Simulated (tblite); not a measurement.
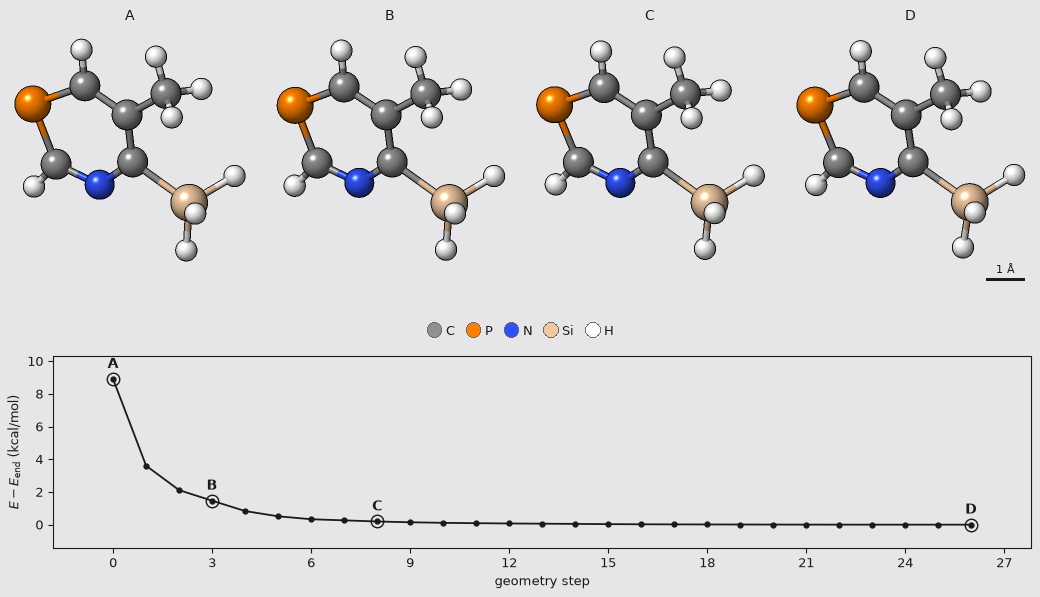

Frames of a relaxation of C5H8NPSi, marked on the history of the run. The picture is a ball-and-stick view, seen at a tilt.

Theory: GFN2-xTB geometry optimisation, gas phase in tblite. 

**Describe the path.**

After 26 geometry steps the energy has fallen by 8.90 kcal/mol. The largest move after the best rigid fit is that of an H atom, 0.12 Å. By element the largest moves are H 0.12 Å, C 0.10 Å, P 0.07 Å, N 0.06 Å, Si 0.03 Å. Some distances before and after: C–P 1.819 → 1.737 Å, C–N 1.354 → 1.307 Å, C–N 1.371 → 1.328 Å, H–Si 1.484 → 1.456 Å. Bond angles that change, for instance: C–Si–H 113.0° → 107.6°, C–C–N 126.8° → 123.5°, C–C–C 122.0° → 119.0°. From step 0 to 3: the P atom moves most (0.07 Å), energy −7.44 kcal/mol. From step 3 to 8: an H atom moves most (0.06 Å), energy −1.27 kcal/mol. From step 8 to 26: an H atom moves most (0.07 Å), energy −0.19 kcal/mol.

Run time: the GFN2-xTB geometry optimisation behind this (16 atoms in its input) took 0.21 s of wall time on one thread of Intel Xeon Platinum 8488C, with a peak memory of 0.18 GiB. The host was shared, so the time is rough.
